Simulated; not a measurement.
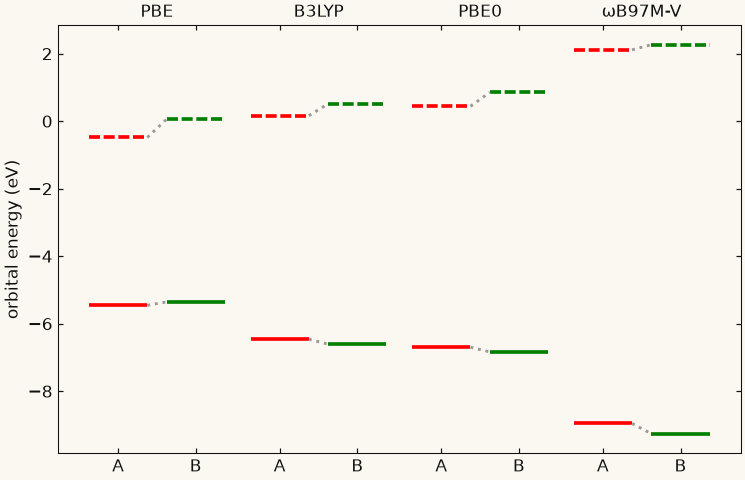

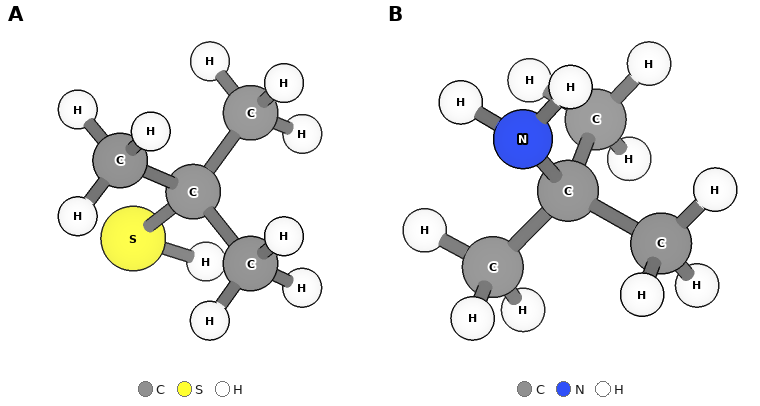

One change: A, C₄H₁₀S (SMILES CC(C)(C)S), becomes B, C₄H₁₁N (SMILES CC(C)(C)N). SH on C is replaced by NH₂. HOMO (solid) and LUMO (dashed) computed in def2-TZVPP at PBE0-D4/def2-TZVP geometries, both minima by their frequencies, gas phase. Empty levels above zero depend strongly on the basis.

**What does the change do to HOMO and LUMO?**

PBE: the HOMO rises by 0.10 eV, the LUMO rises by 0.54 eV, and the separation goes from 4.97 to 5.41 eV. B3LYP: the HOMO falls by 0.14 eV, the LUMO rises by 0.36 eV, and the separation goes from 6.62 to 7.12 eV. PBE0: the HOMO falls by 0.14 eV, the LUMO rises by 0.42 eV, and the separation goes from 7.14 to 7.69 eV. ωB97M-V: the HOMO falls by 0.31 eV, the LUMO rises by 0.15 eV, and the separation goes from 11.07 to 11.53 eV.

**Do the functionals agree on the effect?**

Not on every direction; the HOMO shift lies between −0.31 and 0.10 eV and the LUMO shift between 0.15 and 0.54 eV, while the separations themselves differ by up to 6.1 eV between functionals.
